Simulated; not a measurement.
# Structure: Free-standing triangular Cr monolayer, spacing 2.867 A

Free-standing triangular Cr monolayer, spacing 2.867 A; a = 2.867 Å in the plane. The atoms were relaxed with PBEsol.

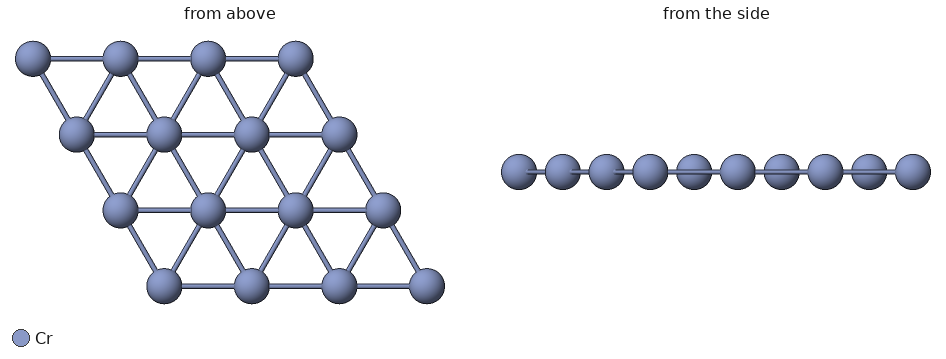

All atoms lie in one plane. Around each Cr lie six Cr, 2.87 Å away.

Cost of the run (relaxation of atoms, PBEsol, spin-polarised, Cr, 1 atom, k-mesh 18×18×1, cutoff 420 eV): 1.5 s of wall time on 4 threads of Arm Neoverse V2, shared host.
